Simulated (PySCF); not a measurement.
# Geometry relaxation of C₄H₆Ga₂

The run: geometry relaxation of C₄H₆Ga₂. Method and program: PBE0-D3(BJ)/def2-SVP geometry optimisation, gas phase (PySCF 2.14.0).

It belongs to a series of runs on one base structure; here: bridge CCH.

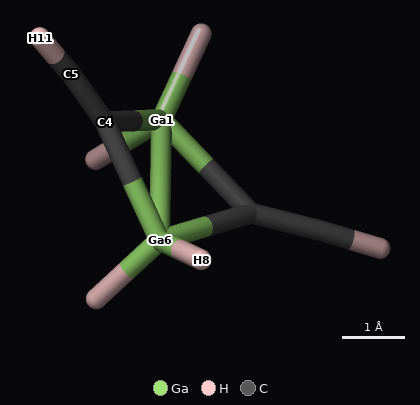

The starting structure (stick view, seen at an oblique angle; atoms are numbered from 1 in the order of the input). Sticks mark near contacts.

Input
```
{"job": {"xc": "PBE0", "basis": "def2-SVP", "d3": "d3bj", "grid": 1, "maxiter": 40, "shake": 0.03, "kind": "geom"}, "charge": 0, "multiplicity": 1}
Ga    -1.019390     0.198270    -0.815010
H     -1.499990     1.756440    -0.769090
H     -1.860560    -0.776100    -1.737040
C      1.096910     0.191720    -1.193810
C      1.779810     0.026780    -2.133550
Ga     0.956540     0.397090     0.909040
H      0.905200     1.887700     1.247320
H      2.061500    -0.552640     1.522740
C     -0.962060    -0.431980     1.208170
C     -1.622440    -1.083430     1.993820
H      2.447060    -0.080590    -2.873920
H     -2.167110    -1.616030     2.692310
```

The first line tells a small driver script what to run in PySCF; the rest is the geometry in Å.

Command:
```bash
OMP_NUM_THREADS=1 python <driver script> task.json out
```

Output
```
step   0  E = -4004.26668839  max force = 0.097257
step   1  E = -4004.28567524  max force = 0.012865
step   2  E = -4004.28795031  max force = 0.008293
step   3  E = -4004.28921470  max force = 0.005295
step   4  E = -4004.28959624  max force = 0.002518
step   5  E = -4004.29018850  max force = 0.003676
step   6  E = -4004.29078434  max force = 0.006181
step   7  E = -4004.29148915  max force = 0.005576
step   8  E = -4004.29189203  max force = 0.003648
step   9  E = -4004.29209511  max force = 0.002239
step  10  E = -4004.29216382  max force = 0.001595
step  11  E = -4004.29219049  max force = 0.000932
step  12  E = -4004.29220032  max force = 0.000413
optimisation converged
```

Trajectory as extended XYZ (Å, eV, eV/Å), 13 frames, from step=0 to step=12
```
12
Properties=species:S:1:pos:R:3:forces:R:3 step=0 energy=-108961.64658
Ga   -1.0194    0.1983   -0.8150   -1.1505   0.8841  -0.7176
H    -1.5000    1.7564   -0.7691    0.4228  -0.7130   0.0629
H    -1.8606   -0.7761   -1.7370    0.4636  -0.1202   0.2719
C     1.0969    0.1917   -1.1938   -4.2481   0.5615   5.0012
C     1.7798    0.0268   -2.1336    1.3525  -0.2356  -1.7317
Ga    0.9565    0.3971    0.9090    1.0395  -0.4317   0.5933
H     0.9052    1.8877    1.2473   -0.1720   0.5107   0.0228
H     2.0615   -0.5526    1.5227   -0.3148  -0.0583  -0.1818
C    -0.9621   -0.4320    1.2082    0.8459   0.3876  -1.1133
C    -1.6224   -1.0834    1.9938    0.6129   0.6712  -0.6469
H     2.4471   -0.0806   -2.8739    2.2454  -0.4390  -2.8505
H    -2.1671   -1.6160    2.6923   -1.0971  -1.0172   1.2897
12
Properties=species:S:1:pos:R:3:forces:R:3 step=1 energy=-108962.16324
Ga   -1.0440    0.2191   -0.8293   -0.5649   0.2482  -0.3989
H    -1.4458    1.7279   -0.7518    0.0565   0.0460   0.0169
H    -1.7968   -0.8186   -1.7143    0.1832  -0.2075   0.0624
C     1.0521    0.2015   -1.1473   -0.4196  -0.1252   0.2188
C     1.7642    0.0342   -2.1284    0.3476   0.0728  -0.1580
Ga    0.9719    0.4018    0.9419    0.6615   0.1476   0.4522
H     0.8988    1.9253    1.2830   -0.0928  -0.0052  -0.0595
H     2.0359   -0.5792    1.5291   -0.0942  -0.1356  -0.0481
C    -0.9418   -0.4142    1.1802    0.1711  -0.1071  -0.2609
C    -1.6132   -1.0682    1.9686   -0.1332  -0.0118   0.2291
H     2.4374   -0.0893   -2.9662   -0.1759   0.0030   0.0729
H    -2.2031   -1.6231    2.6855    0.0606   0.0747  -0.1270
12
Properties=species:S:1:pos:R:3:forces:R:3 step=2 energy=-108962.22515
Ga   -1.0621    0.2254   -0.8481   -0.3341   0.1539  -0.1839
H    -1.4363    1.7382   -0.7584   -0.0240   0.0314  -0.0291
H    -1.7522   -0.8733   -1.7076    0.1034  -0.1171   0.0367
C     1.0314    0.2068   -1.1249    0.0978  -0.1260  -0.2676
C     1.7470    0.0467   -2.1113    0.0443   0.1031   0.0788
Ga    0.9943    0.3987    0.9617    0.4264   0.1224   0.2874
H     0.9072    1.9239    1.2987   -0.0487  -0.0340  -0.0378
H     2.0341   -0.6145    1.5341   -0.0623  -0.0942  -0.0308
C    -0.9274   -0.4057    1.1625    0.0081  -0.1460  -0.0549
C    -1.6065   -1.0523    1.9528   -0.1051   0.0355   0.1336
H     2.3959   -0.0757   -2.9707   -0.1722   0.0150   0.1662
H    -2.2099   -1.6010    2.6623    0.0662   0.0561  -0.0987
12
Properties=species:S:1:pos:R:3:forces:R:3 step=3 energy=-108962.25956
Ga   -1.0840    0.2251   -0.8697   -0.0314   0.0577   0.0679
H    -1.4527    1.7394   -0.7862   -0.0727  -0.0115  -0.0615
H    -1.6944   -0.9451   -1.6930    0.0238  -0.0308   0.0046
C     1.0195    0.2172   -1.1094    0.2420  -0.0528  -0.2723
C     1.7355    0.0767   -2.0990   -0.1029   0.0842   0.0936
Ga    1.0289    0.3854    0.9844    0.1076   0.0199   0.0426
H     0.9322    1.9081    1.3220   -0.0011  -0.0192  -0.0012
H     2.0322   -0.6751    1.5339   -0.0366  -0.0399  -0.0208
C    -0.9172   -0.3966    1.1504   -0.0525  -0.0982   0.0465
C    -1.6104   -1.0234    1.9459   -0.0544   0.0803   0.0215
H     2.3561   -0.0363   -2.9764   -0.0483   0.0059   0.0981
H    -2.2301   -1.5581    2.6481    0.0265   0.0043  -0.0191
12
Properties=species:S:1:pos:R:3:forces:R:3 step=4 energy=-108962.26994
Ga   -1.0902    0.2164   -0.8752    0.0763   0.0124   0.1295
H    -1.4799    1.7258   -0.8129   -0.0664  -0.0144  -0.0550
H    -1.6685   -0.9813   -1.6830    0.0117  -0.0110  -0.0007
C     1.0224    0.2256   -1.1103    0.1196  -0.0178  -0.0924
C     1.7373    0.1032   -2.1012   -0.0804   0.0637   0.0371
Ga    1.0459    0.3702    0.9905   -0.0226  -0.0215  -0.0566
H     0.9560    1.8897    1.3375    0.0137  -0.0054   0.0125
H     2.0272   -0.7174    1.5244   -0.0231  -0.0262  -0.0173
C    -0.9178   -0.3924    1.1523   -0.0237  -0.0530   0.0229
C    -1.6211   -1.0010    1.9532   -0.0261   0.0863  -0.0102
H     2.3519    0.0021   -2.9809    0.0185  -0.0004   0.0174
H    -2.2478   -1.5236    2.6567    0.0025  -0.0125   0.0128
12
Properties=species:S:1:pos:R:3:forces:R:3 step=5 energy=-108962.28606
Ga   -1.0948    0.1872   -0.8799    0.1846  -0.0364   0.1602
H    -1.5460    1.6803   -0.8744   -0.0337  -0.0163  -0.0285
H    -1.6143   -1.0558   -1.6609    0.0063   0.0030  -0.0030
C     1.0308    0.2446   -1.1159   -0.1114   0.0074   0.1890
C     1.7435    0.1681   -2.1099    0.0034   0.0363  -0.0602
Ga    1.0740    0.3295    0.9937   -0.1850  -0.0588  -0.1633
H     1.0136    1.8409    1.3723    0.0336   0.0109   0.0309
H     2.0080   -0.8135    1.4916    0.0002  -0.0098  -0.0128
C    -0.9224   -0.3835    1.1598    0.0323   0.0132  -0.0376
C    -1.6471   -0.9456    1.9753    0.0092   0.0716  -0.0259
H     2.3572    0.1011   -2.9894    0.0871  -0.0006  -0.0910
H    -2.2868   -1.4361    2.6886   -0.0265  -0.0207   0.0421
12
Properties=species:S:1:pos:R:3:forces:R:3 step=6 energy=-108962.30227
Ga   -1.0928    0.1401   -0.8819    0.2169  -0.0689   0.1201
H    -1.6259    1.6038   -0.9505    0.0028  -0.0042   0.0028
H    -1.5394   -1.1506   -1.6329    0.0060   0.0078   0.0020
C     1.0378    0.2688   -1.1214   -0.2451  -0.0112   0.3178
C     1.7484    0.2575   -2.1184    0.0720   0.0292  -0.1054
Ga    1.0990    0.2708    0.9889   -0.2735  -0.0603  -0.1927
H     1.0918    1.7684    1.4188    0.0465   0.0143   0.0415
H     1.9727   -0.9375    1.4374    0.0215   0.0014  -0.0113
C    -0.9296   -0.3718    1.1681    0.0617   0.0505  -0.0699
C    -1.6792   -0.8676    2.0036    0.0327   0.0431  -0.0175
H     2.3667    0.2437   -2.9958    0.0973   0.0103  -0.1333
H    -2.3340   -1.3084    2.7351   -0.0387  -0.0120   0.0460
12
Properties=species:S:1:pos:R:3:forces:R:3 step=7 energy=-108962.32145
Ga   -1.0816    0.0592   -0.8846    0.1807  -0.0879   0.0067
H    -1.7293    1.4666   -1.0583    0.0357   0.0151   0.0329
H    -1.4145   -1.2918   -1.5915   -0.0002   0.0094   0.0149
C     1.0405    0.3031   -1.1245   -0.2485  -0.0494   0.2673
C     1.7473    0.3983   -2.1200    0.0986   0.0333  -0.0837
Ga    1.1222    0.1748    0.9734   -0.2867  -0.0349  -0.1380
H     1.2129    1.6412    1.4913    0.0490   0.0059   0.0398
H     1.9051   -1.1198    1.3410    0.0430   0.0101  -0.0127
C    -0.9414   -0.3544    1.1752    0.0599   0.0784  -0.0582
C    -1.7212   -0.7413    2.0397    0.0468  -0.0078   0.0123
H     2.3715    0.4763   -2.9912    0.0557   0.0218  -0.1082
H    -2.3962   -1.0948    2.8005   -0.0342   0.0060   0.0270
12
Properties=species:S:1:pos:R:3:forces:R:3 step=8 energy=-108962.33241
Ga   -1.0668   -0.0030   -0.8889    0.0902  -0.0748  -0.0864
H    -1.7793    1.3634   -1.1248    0.0375   0.0238   0.0413
H    -1.3266   -1.3863   -1.5640   -0.0081   0.0012   0.0237
C     1.0355    0.3235   -1.1238   -0.1300  -0.0395   0.0965
C     1.7393    0.4957   -2.1126    0.0673   0.0274  -0.0256
Ga    1.1234    0.1076    0.9578   -0.1876  -0.0151  -0.0310
H     1.2930    1.5424    1.5422    0.0353  -0.0014   0.0232
H     1.8557   -1.2329    1.2648    0.0393   0.0118  -0.0133
C    -0.9506   -0.3426    1.1769    0.0308   0.0694  -0.0229
C    -1.7431   -0.6541    2.0601    0.0385  -0.0296   0.0371
H     2.3636    0.6441   -2.9772    0.0039   0.0134  -0.0437
H    -2.4286   -0.9406    2.8404   -0.0171   0.0133   0.0011
12
Properties=species:S:1:pos:R:3:forces:R:3 step=9 energy=-108962.33794
Ga   -1.0548   -0.0385   -0.8959    0.0011  -0.0442  -0.1151
H    -1.7849    1.3152   -1.1504    0.0200   0.0178   0.0327
H    -1.2890   -1.4357   -1.5500   -0.0113  -0.0046   0.0236
C     1.0289    0.3303   -1.1246   -0.0050  -0.0108  -0.0415
C     1.7324    0.5421   -2.1072    0.0192   0.0195   0.0192
Ga    1.1123    0.0759    0.9487   -0.0525  -0.0024   0.0544
H     1.3274    1.4905    1.5692    0.0162  -0.0034   0.0018
H     1.8361   -1.2776    1.2229    0.0201   0.0065  -0.0132
C    -0.9566   -0.3368    1.1764   -0.0104   0.0328   0.0126
C    -1.7498   -0.6140    2.0704    0.0274  -0.0183   0.0273
H     2.3529    0.7297   -2.9689   -0.0232  -0.0024   0.0102
H    -2.4396   -0.8638    2.8601   -0.0016   0.0094  -0.0120
12
Properties=species:S:1:pos:R:3:forces:R:3 step=10 energy=-108962.33981
Ga   -1.0510   -0.0536   -0.9038   -0.0219  -0.0185  -0.0820
H    -1.7776    1.3027   -1.1545    0.0028   0.0060   0.0174
H    -1.2828   -1.4573   -1.5427   -0.0123  -0.0027   0.0146
C     1.0247    0.3303   -1.1267    0.0400  -0.0025  -0.0725
C     1.7297    0.5579   -2.1052   -0.0091   0.0150   0.0268
Ga    1.1042    0.0650    0.9465    0.0161   0.0045   0.0693
H     1.3375    1.4721    1.5788    0.0053  -0.0013  -0.0090
H     1.8338   -1.2887    1.2067    0.0059   0.0009  -0.0110
C    -0.9591   -0.3350    1.1752   -0.0228   0.0102   0.0165
C    -1.7495   -0.6012    2.0749    0.0094  -0.0076   0.0166
H     2.3467    0.7614   -2.9660   -0.0186  -0.0076   0.0239
H    -2.4411   -0.8364    2.8677    0.0050   0.0035  -0.0106
12
Properties=species:S:1:pos:R:3:forces:R:3 step=11 energy=-108962.34053
Ga   -1.0518   -0.0601   -0.9101   -0.0068  -0.0017  -0.0333
H    -1.7734    1.3002   -1.1534   -0.0061  -0.0013   0.0047
H    -1.2880   -1.4675   -1.5379   -0.0099  -0.0003   0.0046
C     1.0225    0.3285   -1.1292    0.0253  -0.0091  -0.0472
C     1.7291    0.5636   -2.1046   -0.0132   0.0131   0.0149
Ga    1.1015    0.0611    0.9468    0.0285   0.0062   0.0479
H     1.3419    1.4667    1.5798    0.0005   0.0008  -0.0105
H     1.8362   -1.2914    1.1999   -0.0022  -0.0017  -0.0073
C    -0.9601   -0.3343    1.1745   -0.0161   0.0014   0.0084
C    -1.7479   -0.5970    2.0775    0.0014  -0.0011   0.0048
H     2.3451    0.7739   -2.9639   -0.0053  -0.0056   0.0159
H    -2.4397   -0.8266    2.8715    0.0038  -0.0007  -0.0028
12
Properties=species:S:1:pos:R:3:forces:R:3 step=12 energy=-108962.34080
Ga   -1.0540   -0.0630   -0.9134    0.0111   0.0060   0.0009
H    -1.7743    1.2986   -1.1527   -0.0071  -0.0033  -0.0014
H    -1.2951   -1.4722   -1.5346   -0.0053   0.0006  -0.0012
C     1.0210    0.3268   -1.1315   -0.0059  -0.0169  -0.0148
C     1.7286    0.5665   -2.1046   -0.0040   0.0115   0.0036
Ga    1.1022    0.0591    0.9472    0.0155   0.0048   0.0213
H     1.3460    1.4652    1.5771   -0.0005   0.0021  -0.0076
H     1.8380   -1.2936    1.1959   -0.0047  -0.0023  -0.0037
C    -0.9601   -0.3337    1.1745   -0.0043   0.0010  -0.0008
C    -1.7460   -0.5944    2.0798   -0.0009  -0.0001   0.0002
H     2.3461    0.7801   -2.9617    0.0042  -0.0017   0.0021
H    -2.4370   -0.8221    2.8748    0.0019  -0.0017   0.0013
```

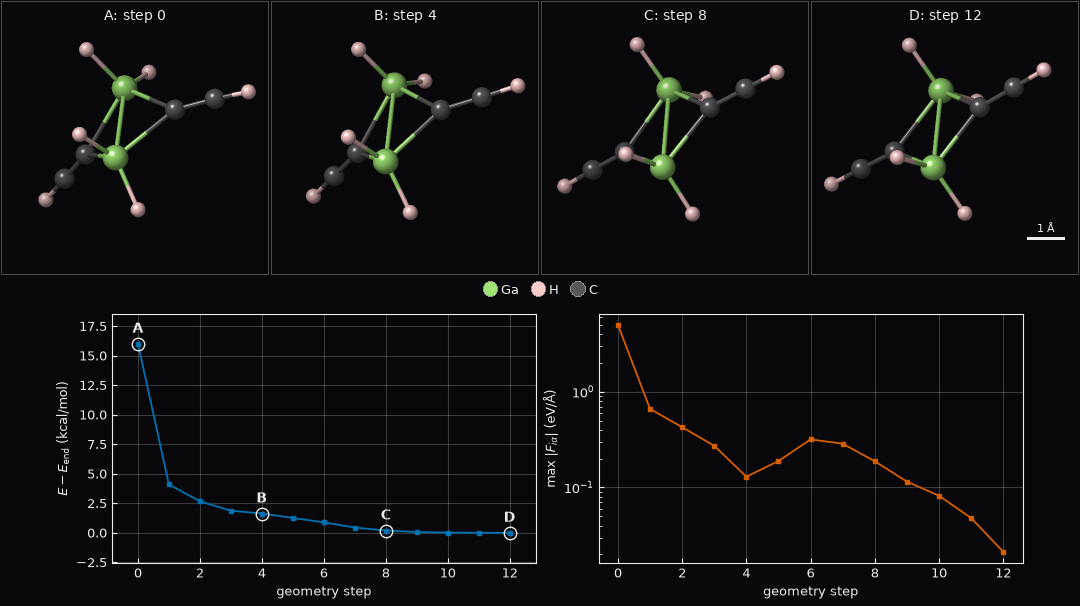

Frames of the relaxation (ball-and-stick view, seen at a tilt) above the curves, on which the letters mark them (steps are counted from 0).

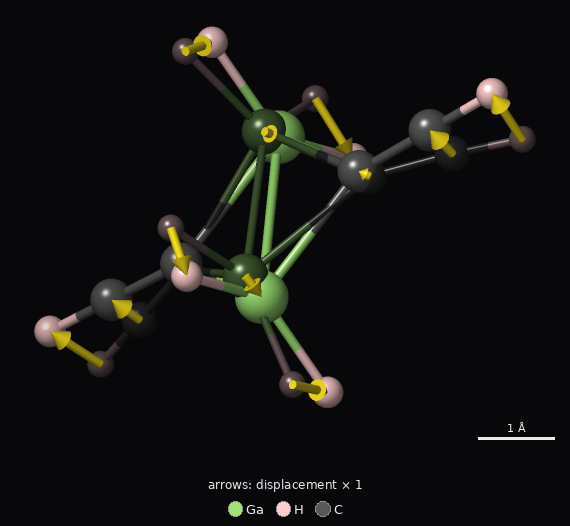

Start (faint) and end (solid) with the displacements as yellow arrows, at true length (ball-and-stick view, seen at a tilt). The two geometries are laid on each other by the best rigid fit. The largest move after the best rigid fit is that of H3, 0.94 Å. Largest moves by element: H 0.94 Å, C 0.53 Å, Ga 0.36 Å. Among the contacts that change: Ga1–Ga6 2.630 → 2.851 Å, C5–H11 1.002 → 1.078 Å, Ga1–H2 1.631 → 1.559 Å, C4–C5 1.173 → 1.227 Å. Among the angles that change: H3–Ga1–Ga6 145.8° → 114.6°, Ga1–Ga6–H8 137.2° → 115.1°, H2–Ga1–Ga6 97.5° → 114.3°. After 12 geometry steps the energy has fallen by 16.0 kcal/mol. Largest force component: 5 eV/Å at the start, 0.021 eV/Å at the end. (Atoms are counted from 1 in the order of the input.)

Key numbers

```csv
quantity,value
outcome,converged
total energy,−4004.292200 hartree
dipole moment,0.26 D
point group,Cs
hardware,"1 CPU thread, shared host"
wall time,3.4 min
peak memory,0.61 GiB
```

Hardware used: one thread of Arm Neoverse V1. The machine was shared with other jobs.
